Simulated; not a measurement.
# ZrC/GaN/HfN: current against voltage, part 3 of 4

Wanted: I(V) for ZrC/GaN/HfN. The lower electrode is ZrC rock salt(111), the upper one HfN rock salt(111); the barrier is GaN zinc blende(111) (whole bilayers). In the first transport cell, after relaxation, the nearest pair of electrode and barrier is C–N at 3.39 Å, at a slant, too long for a bond, at the lower face and N–Ga at 1.99 Å, along the normal, at the upper one. A gap without bonds adds to the barrier. All share a net of side 3.33 Å, which strains the lower electrode by +0.0 %, the upper one by +4.0 % and the barrier by +3.5 %, against typed lattice constants near PBE's. The first steps treat the bulk electrodes alone.

PBE DFT, plane waves, PAW files (the session's first sound run).

So far. Step 4 (Relaxing the interfaces): The largest force component on a free atom ends at 0.024 eV/Å. At one or more of this run's solves the program warned of density in the dipole ramp over its bound, where dipole, forces and levels can be off.

### 5. The voltage sweep

This step: PBE DFT, plane waves, PAW files; current against voltage, self-consistent between two reservoirs.

System of this step: ZrC/GaN/HfN. The cell holds 37 atoms: 8 Zr, 8 C, 11 N, 2 Ga and 8 Hf. Its edges and angles: a = 3.330 Å, b = 3.330 Å, c = 61.793 Å, α = 90.0°, β = 90.0°, γ = 120.0°. Regions: left electrode, 16 atoms (8 Zr and 8 C); barrier, 4 atoms (2 N and 2 Ga); right electrode, 17 atoms (9 N and 8 Hf). Vacuum lies along c.

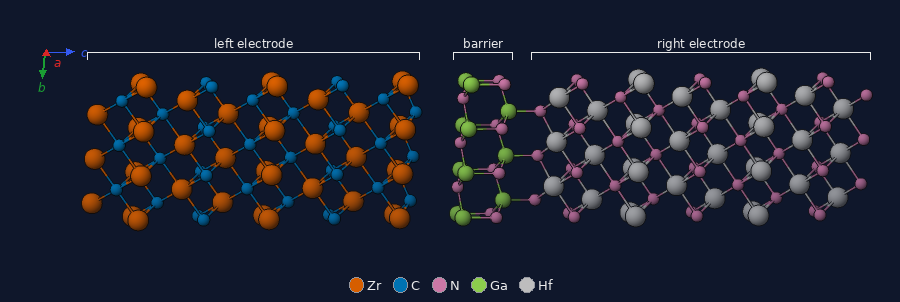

The cell of this step (zirconium orange, carbon blue, nitrogen pink, gallium green, hafnium light grey). 1×3×1 cells are drawn. Some periodic images of atoms are drawn too.

Under bias the potential drop changes the barrier, so density and potential are solved anew at each voltage between two reservoirs. The leads must hold the reservoirs as well as the screening charge.

File input.yaml:

```yaml
crystal:
  lattice:
    - [3.33, 0.0, 0.0]
    - [-1.665, 2.8838645946, 0.0]
    - [0.0, 0.0, 61.7933935958]
  atoms:
    - { symbol: Zr, position: [0.33333333, 0.66666667, 0.1132807181] }
    - { symbol: C, position: [0.66666667, 0.33333333, 0.1352785022] }
    - { symbol: Zr, position: [0.0, 0.0, 0.1572762863] }
    - { symbol: C, position: [0.33333333, 0.66666667, 0.1792740705] }
    - { symbol: Zr, position: [0.66666667, 0.33333333, 0.2012718546] }
    - { symbol: C, position: [0.0, 0.0, 0.2232696387] }
    - { symbol: Zr, position: [0.33333333, 0.66666667, 0.2452674228] }
    - { symbol: C, position: [0.66666667, 0.33333333, 0.267265207] }
    - { symbol: Zr, position: [0.0, 0.0, 0.2892629911] }
    - { symbol: C, position: [0.33333333, 0.66666667, 0.3112607752] }
    - { symbol: Zr, position: [0.66666667, 0.33333333, 0.3332585593] }
    - { symbol: C, position: [0.0, 0.0, 0.3552563435] }
    - { symbol: Zr, position: [0.33333333, 0.66666667, 0.3772541276] }
    - { symbol: C, position: [0.66666667, 0.33333333, 0.3992519117] }
    - { symbol: Zr, position: [0.0, 0.0, 0.4212496958] }
    - { symbol: C, position: [0.33333333, 0.66666667, 0.4345694536] }
    - { symbol: "N", position: [0.66666667, 0.33333333, 0.4797038836] }
    - { symbol: Ga, position: [0.0, 0.0, 0.4852074071] }
    - { symbol: "N", position: [0.0, 0.0, 0.5188721143] }
    - { symbol: Ga, position: [0.33333333, 0.66666667, 0.528274454] }
    - { symbol: "N", position: [0.33333333, 0.66666667, 0.5605450129] }
    - { symbol: Hf, position: [0.66666667, 0.33333333, 0.5766701281] }
    - { symbol: "N", position: [0.0, 0.0, 0.5973400717] }
    - { symbol: Hf, position: [0.33333333, 0.66666667, 0.6180100153] }
    - { symbol: "N", position: [0.66666667, 0.33333333, 0.6386799589] }
    - { symbol: Hf, position: [0.0, 0.0, 0.6593499025] }
    - { symbol: "N", position: [0.33333333, 0.66666667, 0.680019846] }
    - { symbol: Hf, position: [0.66666667, 0.33333333, 0.7006897896] }
    - { symbol: "N", position: [0.0, 0.0, 0.7213597332] }
    - { symbol: Hf, position: [0.33333333, 0.66666667, 0.7420296768] }
    - { symbol: "N", position: [0.66666667, 0.33333333, 0.7626996204] }
    - { symbol: Hf, position: [0.0, 0.0, 0.783369564] }
    - { symbol: "N", position: [0.33333333, 0.66666667, 0.8040395076] }
    - { symbol: Hf, position: [0.66666667, 0.33333333, 0.8247094511] }
    - { symbol: "N", position: [0.0, 0.0, 0.8453793947] }
    - { symbol: Hf, position: [0.33333333, 0.66666667, 0.8660493383] }
    - { symbol: "N", position: [0.66666667, 0.33333333, 0.8867192819] }
kpoints:
  mp_grid: { grid: [12, 12, 1] }
scf:
  occupations: { method: fermi_dirac, width: 0.1 }
  max_iter: 150
hamiltonian:
  xc: pbe
output:
  current_voltage:
    bias: [0.2, 1.2, -0.2, -1.2]
    kmesh: [18, 18]
    leads: [[6, 8], [28, 30]]
    electrode_ends: [15, 20]
  write_potential: true
  write_density: true
  volumetric_format: npy
  elf: true
```

The run is started by

```bash
$ dft run input.yaml --threads 4 --pin off --max-ram 16384MiB --backend cpu --events-out ev --progress --plain --runs-dir out
```

Numbers of over 12 decimals in the logs are rounded to 6 here.

What it wrote:

```text
[...]
Crystal: 37 atoms, lattice volume = 593.419 Å³
Basis set: ecut = 420 eV, 11763 PW (Γ)
Bands: 251, of which v1, the nominal top of the filled ones, is band 209 counted from 1 (208 counted from 0)
Symmetry: 6 space group operations
[...]
k-points: 19 of 144 (time reversal used)
[...]
SCF iter   1: F=—  HF=-173074.481911 eV  |F-HF|=—  |Δ(HF+E_count)|=         —  Δρ=2.24e-2  dr2=8.41e2  ethr=1.77e-3  ⟨swp⟩=6.7  Hψ=18981  notcnv=0  defer=124
[...]
SCF iter  19: F=-173071.226214 eV  HF=-173071.226214 eV  |F-HF|=2.71e-8  |Δ(HF+E_count)|=   1.51e-8  Δρ=1.62e-6  dr2=3.55e-8  ethr=2.40e-11  ⟨swp⟩=16.2  Hψ=23403  notcnv=0
SCF 1 converged in 19 iterations: F = -173071.226214 eV  dr2 = 3.55e-8
[...]
bias +0 V, iteration  1: dr2 2.59e-1 eV, mean Fermi level 12.0213 eV
bias +0 V, iteration  2: dr2 7.86e-3 eV, mean Fermi level 12.0225 eV
bias +0 V, iteration  3: dr2 2.16e-3 eV, mean Fermi level 12.0245 eV
bias +0 V, iteration  4: dr2 1.07e-4 eV, mean Fermi level 12.0252 eV
bias +0 V, iteration  5: dr2 2.22e-5 eV, mean Fermi level 12.0258 eV
bias +0 V, iteration  6: dr2 4.85e-6 eV, mean Fermi level 12.0260 eV
bias +0 V, iteration  7: dr2 9.42e-7 eV, mean Fermi level 12.0261 eV
bias +0 V, iteration  8: dr2 1.86e-7 eV, mean Fermi level 12.0262 eV
bias +0 V, iteration  9: dr2 4.18e-8 eV, mean Fermi level 12.0262 eV
bias +0.2 V, iteration  1: dr2 2.81e1 eV, mean Fermi level 12.0040 eV
bias +0.2 V, iteration  2: dr2 2.82e0 eV, mean Fermi level 12.0204 eV
bias +0.2 V, iteration  3: dr2 3.49e-1 eV, mean Fermi level 12.0213 eV
bias +0.2 V, iteration  4: dr2 1.46e-2 eV, mean Fermi level 12.0237 eV
bias +0.2 V, iteration  5: dr2 1.19e-3 eV, mean Fermi level 12.0246 eV
bias +0.2 V, iteration  6: dr2 9.93e-5 eV, mean Fermi level 12.0254 eV
bias +0.2 V, iteration  7: dr2 3.03e-5 eV, mean Fermi level 12.0255 eV
bias +0.2 V, iteration  8: dr2 5.20e-6 eV, mean Fermi level 12.0255 eV
bias +0.2 V, iteration  9: dr2 1.42e-6 eV, mean Fermi level 12.0256 eV
bias +0.2 V, iteration 10: dr2 4.15e-7 eV, mean Fermi level 12.0256 eV
bias +0.2 V, iteration 11: dr2 2.46e-8 eV, mean Fermi level 12.0256 eV
bias +1.2 V, iteration  1: dr2 5.31e2 eV, mean Fermi level 12.0322 eV
bias +1.2 V, iteration  2: dr2 5.90e1 eV, mean Fermi level 12.0828 eV
bias +1.2 V, iteration  3: dr2 4.40e1 eV, mean Fermi level 12.0268 eV
bias +1.2 V, iteration  4: dr2 7.18e-1 eV, mean Fermi level 12.0350 eV
bias +1.2 V, iteration  5: dr2 3.41e-2 eV, mean Fermi level 12.0397 eV
bias +1.2 V, iteration  6: dr2 2.09e-2 eV, mean Fermi level 12.0411 eV
bias +1.2 V, iteration  7: dr2 3.29e-3 eV, mean Fermi level 12.0402 eV
bias +1.2 V, iteration  8: dr2 1.46e-3 eV, mean Fermi level 12.0393 eV
bias +1.2 V, iteration  9: dr2 2.69e-4 eV, mean Fermi level 12.0389 eV
bias +1.2 V, iteration 10: dr2 9.86e-5 eV, mean Fermi level 12.0388 eV
bias +1.2 V, iteration 11: dr2 3.18e-5 eV, mean Fermi level 12.0386 eV
bias +1.2 V, iteration 12: dr2 7.07e-6 eV, mean Fermi level 12.0385 eV
bias +1.2 V, iteration 13: dr2 6.79e-7 eV, mean Fermi level 12.0384 eV
bias +1.2 V, iteration 14: dr2 8.02e-8 eV, mean Fermi level 12.0383 eV
bias -0.2 V, iteration  1: dr2 1.05e0 eV, mean Fermi level 12.0300 eV
bias -0.2 V, iteration  2: dr2 3.22e-1 eV, mean Fermi level 12.0323 eV
bias -0.2 V, iteration  3: dr2 1.81e-2 eV, mean Fermi level 12.0297 eV
bias -0.2 V, iteration  4: dr2 1.52e-3 eV, mean Fermi level 12.0297 eV
bias -0.2 V, iteration  5: dr2 7.60e-4 eV, mean Fermi level 12.0293 eV
bias -0.2 V, iteration  6: dr2 6.49e-5 eV, mean Fermi level 12.0290 eV
[...]
bias -1.2 V, iteration  6: dr2 9.16e-1 eV, mean Fermi level 12.0809 eV
bias -1.2 V, iteration  7: dr2 2.36e-1 eV, mean Fermi level 12.0711 eV
bias -1.2 V, iteration  8: dr2 9.42e-3 eV, mean Fermi level 12.0774 eV
bias -1.2 V, iteration  9: dr2 3.87e-3 eV, mean Fermi level 12.0766 eV
bias -1.2 V, iteration 10: dr2 1.99e-4 eV, mean Fermi level 12.0777 eV
bias -1.2 V, iteration 11: dr2 1.45e-4 eV, mean Fermi level 12.0775 eV
bias -1.2 V, iteration 12: dr2 1.90e-4 eV, mean Fermi level 12.0778 eV
bias -1.2 V, iteration 13: dr2 7.51e-5 eV, mean Fermi level 12.0778 eV
bias -1.2 V, iteration 14: dr2 3.71e-5 eV, mean Fermi level 12.0779 eV
bias -1.2 V, iteration 15: dr2 1.33e-6 eV, mean Fermi level 12.0779 eV
bias -1.2 V, iteration 16: dr2 8.07e-7 eV, mean Fermi level 12.0780 eV
bias -1.2 V, iteration 17: dr2 1.57e-8 eV, mean Fermi level 12.0780 eV
transmission: 133 of 1295 steps passed
transmission: 261 of 1295 steps passed
[...]
transmission: 1295 of 1295 steps passed
WARN: The output density's exchange-correlation potential varies sharply where the density is thin. Do not read a vacuum level from v_tot or v_xc, or from such a field of the output density. On a cell that repeats whose density bears no net charge and no dipole along the vacuum's axis use v_es (v_loc + v_h of the components); under efield.dipole_correction with no amplitude use v_es + v_field, which holds any externa [...]
SCF converged after 19 iterations
Free energy (F): -173071.226214 eV
[...]
Internal energy: -173070.643180 eV  (E = F + TS)
E sigma→0 (E₀):  -173070.934697 eV
Entropy (-TS):   -0.583034 eV (-15.758 meV/atom)
Fermi energy:    12.019064 eV
[...]
--- Band table (eV; the first three rows and the last of 19) ---
  k-point 0: bands = [... 205 lower, 11.9912, 12.0032, 12.0032, 12.0883, 12.1418, 12.3386, 12.5300, 12.5345, ... 38 higher]
  k-point 1: bands = [... 205 lower, 11.8383, 11.8693, 12.0443, 12.1029, 12.2162, 12.2872, 12.3237, 12.4807, ... 38 higher]
  k-point 2: bands = [... 205 lower, 11.6992, 11.8630, 11.8811, 12.0019, 12.1747, 12.2665, 12.3720, 12.4172, ... 38 higher]
  k-point 18: bands = [... 205 lower, 11.9976, 12.1988, 12.3481, 12.4286, 12.4307, 12.4309, 12.8717, 12.8873, ... 38 higher]
--- Current–voltage curve ---
  leads      : [6, 8] from 7.00 to 26.03 and [28, 30] from 35.63 to 54.79 Å, reservoirs outside 19.11 and 42.60
  electrodes : end at 26.85 and 34.64 Å
  density    : 302 bands, filled at a thermal energy of 1.000e-1 eV; current at 300 K
  bias (V)   current (A)   every other point   every other energy   edges, levels   drop (V)   electrons moved   misfit (meV)   iterations
        +0      0.0000e0            0.0000e0             0.0000e0        0.0000e0     +0.000            0.00e0           34.8   9
      +0.2     1.3082e-6           1.9639e-6            1.2951e-6       7.8546e-9     +0.166           1.54e-3           34.5   11
[...]
-0.2    -1.2757e-6          -1.2760e-6           -1.2962e-6       6.2819e-8     -0.165          -1.19e-4           33.7   11
      -1.2    -2.3572e-6          -2.3167e-6           -2.3657e-6      9.1347e-11     -1.120           1.33e-3           31.1   17
  At 0 V the conductance is 7.3613e-6 S, 7.6654e13 S/m².
  At 0.2, -0.2, -1.2 V, more electrons lie in bound states, which couple to no lead and are filled by their side, than have moved since 0 V: before a thin film that holds them the field can be low. See output.current_voltage.electrode_ends.
```

It took 51 min on 4 threads of Arm Neoverse V1, shared host; peak memory 6.3 GiB; 3.3 h of CPU time.

Reading the cycles: dr2 is the Hartree energy of the density residual (eV), the measure of convergence; HF is the Harris–Foulkes estimate of the energy, which meets the free energy F at convergence.

Numbers from this step:

| Quantity | Value |
| --- | --- |
| free energy | -173071.2262 eV |
| Fermi energy | 12.02 eV |
| conductance at zero bias | 7.67e13 S/m² |

Checks by voltage:

```csv
bias (V),current density (ampere/m²),current on every other mesh point (ampere),drop across the junction (V),electrons moved,electrons in bound states,"misfit, lower lead (eV)","misfit, upper lead (eV)",iterations
-1.2,-2.45e13,-2.32e-6,-1.12,0.001329,0.003984,0.02147,0.03108,17
-0.2,-1.33e13,-1.28e-6,-0.1651,-1.19e-4,0.001698,0.01937,0.03365,11
0,0,0,0,0,0,0.01721,0.03482,9
0.2,1.36e13,1.96e-6,0.1656,0.001545,0.002756,0.02144,0.03449,11
1.2,8.32e13,6.25e-6,1.088,0.03272,0.003327,0.01775,0.03047,14
```

Cell area 9.603 Å^2. Table of current through one cell by bias:

```csv
bias (V),current through one cell (μA)
-1.200,-2.36
-0.200,-1.28
0.000,0
0.200,1.31
1.200,7.99
```

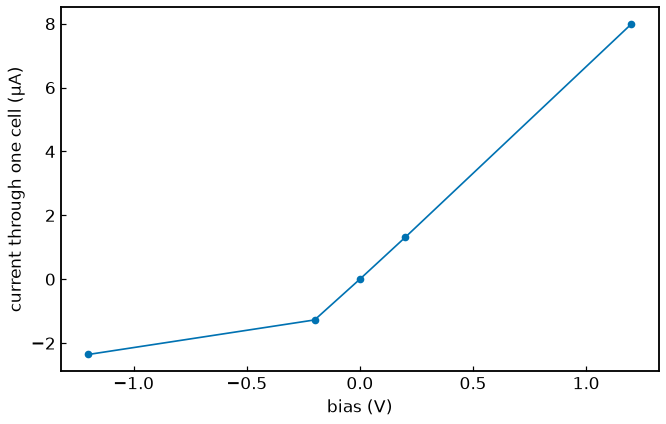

Current through one cell, plotted against bias.

Bias 0 V. The transmission and channels, zone mean by energy, zero at the mean Fermi level:

```csv
energy (eV),transmission,"channels, left","channels, right"
-0.259,0.0852,0.315,1.31
-0.233,0.0399,0.278,1.35
-0.207,0.0408,0.278,1.35
-0.181,0.0444,0.296,1.35
-0.155,0.0506,0.278,1.35
-0.129,0.0600,0.278,1.31
-0.103,0.0990,0.315,1.31
-0.078,0.0869,0.315,1.35
-0.052,0.0840,0.352,1.35
-0.026,0.0999,0.333,1.35
0.000,0.100,0.352,1.39
0.026,0.0953,0.333,1.39
0.052,0.0960,0.315,1.39
0.078,0.0822,0.370,1.39
0.103,0.0751,0.370,1.39
0.129,0.0598,0.370,1.41
0.155,0.0410,0.370,1.39
0.181,0.0300,0.370,1.39
0.207,0.0240,0.370,1.43
0.233,0.0362,0.444,1.44
0.259,0.0286,0.519,1.48
```

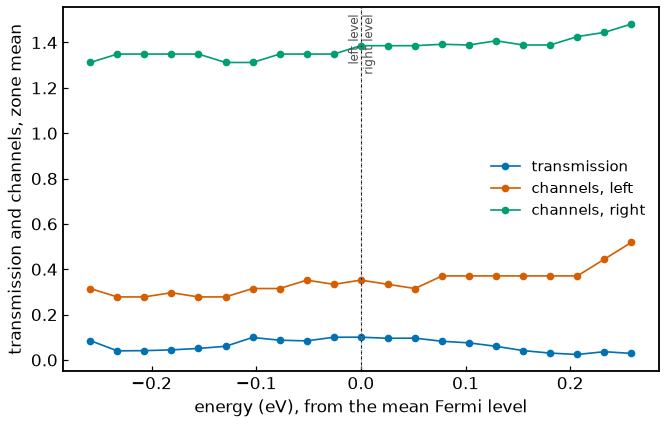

Transmission and channels, zone mean, plotted against energy.

Bias 1.2 V. Table of transmission and channels, zone mean by energy, zero at the mean Fermi level:

```csv
energy (eV),transmission,"channels, left","channels, right"
-0.801,0.0744,1.24,1.31
-0.698,0.0936,1.15,1.35
-0.595,0.149,1.09,1.35
-0.491,0.263,0.981,1.39
-0.388,0.269,0.907,1.39
-0.310,0.238,0.833,1.46
-0.207,0.121,0.759,1.52
-0.103,0.0559,0.685,1.52
0.000,0.0277,0.611,1.63
0.103,0.0153,0.5,1.69
0.207,0.00805,0.407,1.65
0.310,0.00485,0.278,1.67
0.388,0.0117,0.278,1.74
0.491,0.00374,0.333,1.69
0.595,0.00151,0.352,1.70
0.698,0.00172,0.370,1.78
0.776,0.00171,0.481,1.85
0.801,0.00179,0.537,1.81
```

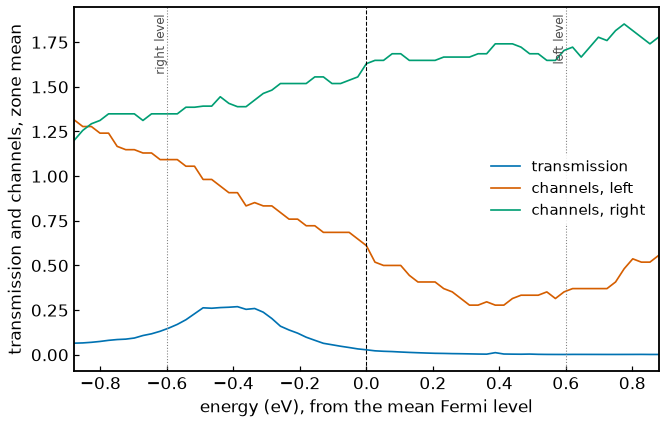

Transmission and channels, zone mean, plotted against energy.

Bias -1.2 V. Transmission and channels, zone mean against energy, zero at the mean Fermi level:

```csv
energy (eV),transmission,"channels, left","channels, right"
-0.801,0.0541,0.315,0.694
-0.698,0.0209,0.241,0.713
-0.595,0.0460,0.352,0.75
-0.491,0.0796,0.352,0.880
-0.439,0.0915,0.370,0.880
-0.388,0.0854,0.370,0.917
-0.310,0.0774,0.444,0.954
-0.207,0.0224,0.556,0.954
-0.103,0.0108,0.556,1.03
0.000,0.00760,0.537,1.09
0.103,0.00575,0.685,1.18
0.207,0.00443,0.722,1.20
0.310,0.00354,0.759,1.31
0.388,0.00312,0.806,1.35
0.491,0.00272,0.880,1.35
0.595,0.00228,0.926,1.39
0.698,0.00201,1.06,1.41
0.801,0.00180,1.09,1.44
```

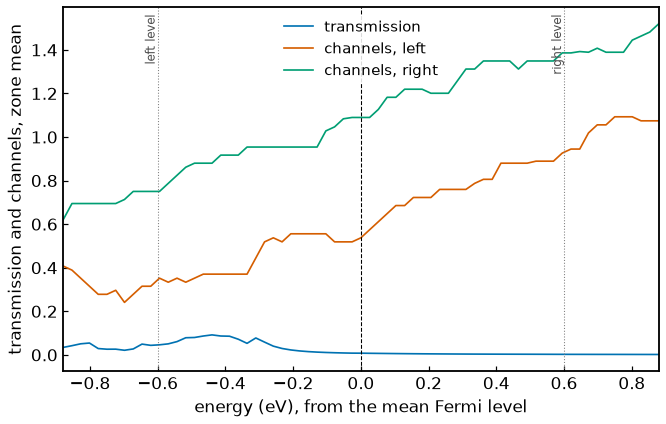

Transmission and channels, zone mean against energy.

The Hartree potential energy less that at 0 V, planar mean by z:

```csv
z (Å),0.2 V (eV),1.2 V (eV),-0.2 V (eV),-1.2 V (eV)
0,0.0140,0.100,-0.00857,-0.0322
5,0.0984,0.607,-0.0903,-0.533
10,0.0988,0.609,-0.0977,-0.549
15,0.0895,0.576,-0.0860,-0.518
20,0.0759,0.540,-0.0727,-0.495
25,0.0661,0.572,-0.0663,-0.497
30,0.0118,-0.266,-0.0443,-0.458
35,-0.0689,-0.497,0.0666,0.426
40,-0.0899,-0.554,0.0916,0.621
45,-0.0884,-0.543,0.0928,0.628
50,-0.0992,-0.586,0.101,0.649
55,-0.0992,-0.579,0.101,0.642
60,-0.0185,-0.0955,0.0229,0.162
```

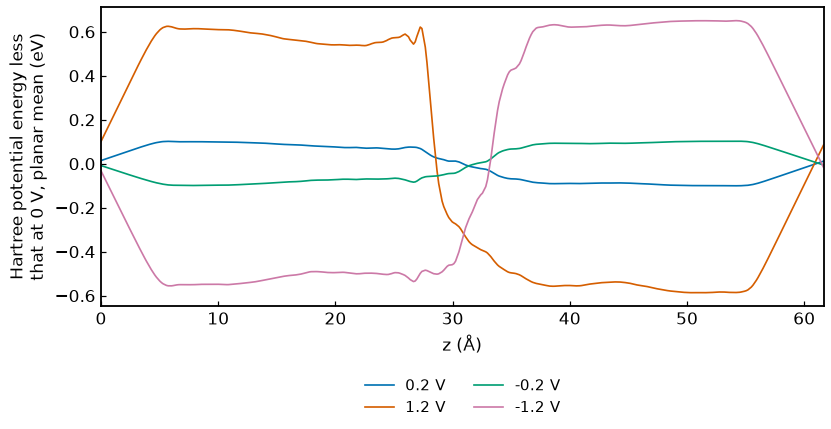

Hartree potential energy less that at 0 V, planar mean, plotted against z.

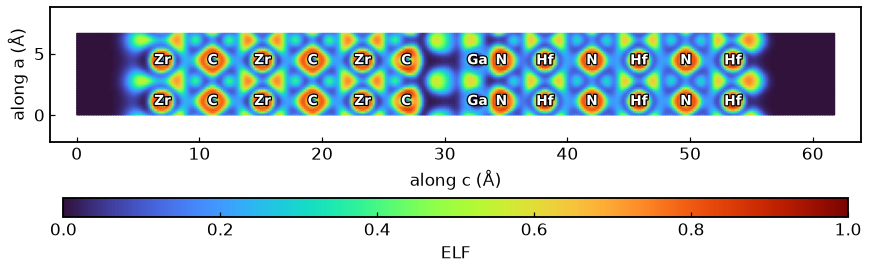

ELF in the ca plane at fractional y = 0.667, with atoms of Zr and C and Ga and N and Hf within 0.2 Å of it. It is the smooth field of the valence electrons, not physical close to the nuclei.

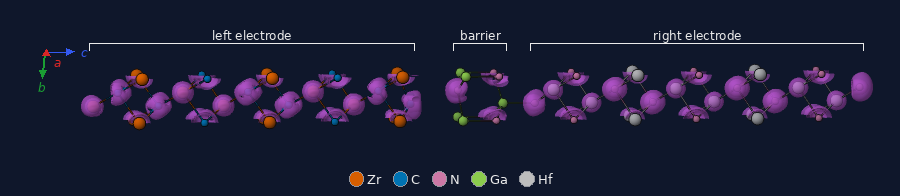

Surface of ELF = 0.79.

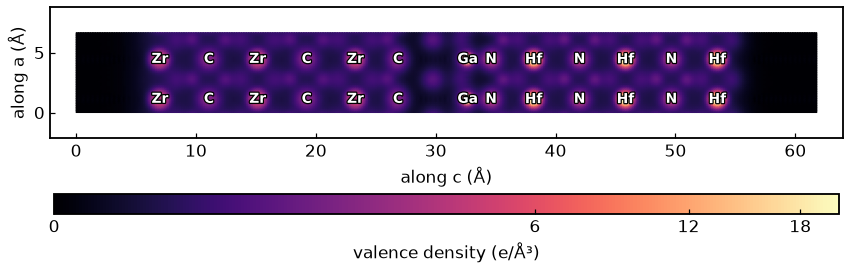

Valence density in the ca plane at fractional y = 0.667, with atoms of Zr and C and Ga and N and Hf within 0.2 Å of it. It is the smooth field of the valence electrons, not physical close to the nuclei. The colour scale is stretched toward low values.

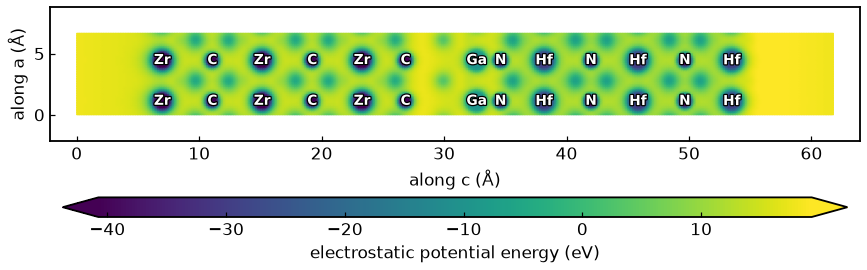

Electrostatic potential energy in the ca plane at fractional y = 0.667, with atoms of Zr and C and Ga and N and Hf within 0.2 Å of it. With pseudopotentials it is smooth inside the atoms' cores, unlike the true potential.

All 5 points reached self-consistency. On every other mesh point the currents change by up to 50 %. The leads' potential repeats within 35 meV.

[end of part 3 of 4]

[Logs are printed without paths, hosts, clocks, repeated set-up lines and the standing remarks that a program may print on its own settings, such as how far it seeks lower states.]

[Hosts, paths, dates, database ids (printed as entryN), source tags and the programs' standing remarks are cut or masked in the printed files.]
